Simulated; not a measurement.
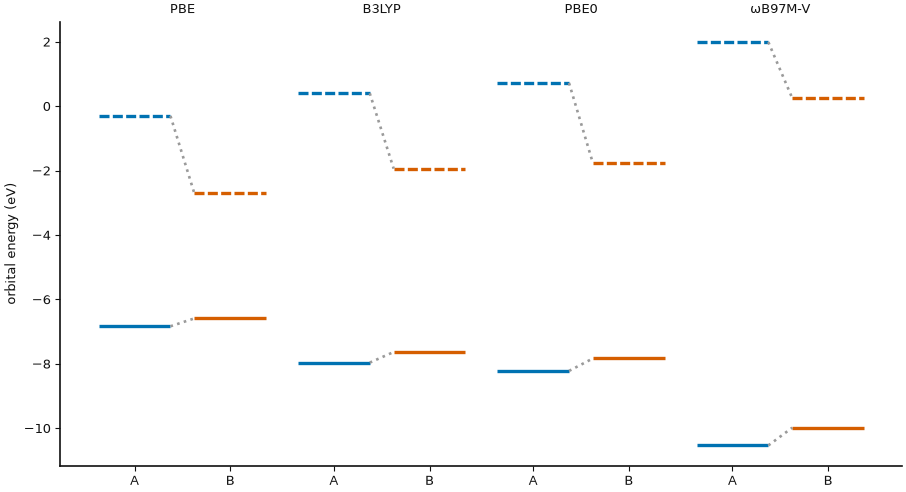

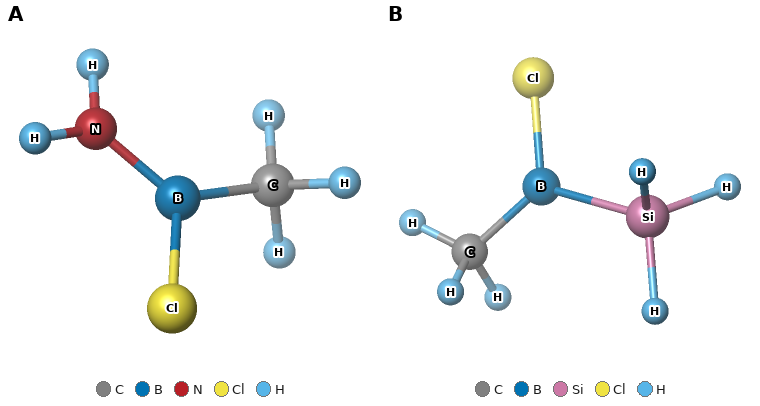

One change: A, CH₅BClN (SMILES CB(N)Cl), becomes B, CH₆BClSi (SMILES CB([SiH3])Cl). NH₂ on B is replaced by SiH₃. HOMO (solid) and LUMO (dashed) computed in def2-TZVPP at PBE0-D4/def2-TZVP geometries, both minima by their frequencies, gas phase. Empty levels above zero depend strongly on the basis.

### What does the change do to HOMO and LUMO?

PBE: the HOMO rises by 0.24 eV, the LUMO falls by 2.41 eV, and the separation goes from 6.53 to 3.88 eV. B3LYP: the HOMO rises by 0.33 eV, the LUMO falls by 2.34 eV, and the separation goes from 8.36 to 5.69 eV. PBE0: the HOMO rises by 0.39 eV, the LUMO falls by 2.49 eV, and the separation goes from 8.94 to 6.06 eV. ωB97M-V: the HOMO rises by 0.55 eV, the LUMO falls by 1.74 eV, and the separation goes from 12.53 to 10.23 eV.

### Do the functionals agree on the effect?

They agree on the direction for both levels; the HOMO shift lies between 0.24 and 0.55 eV and the LUMO shift between −2.49 and −1.74 eV, while the separations themselves differ by up to 6.4 eV between functionals.
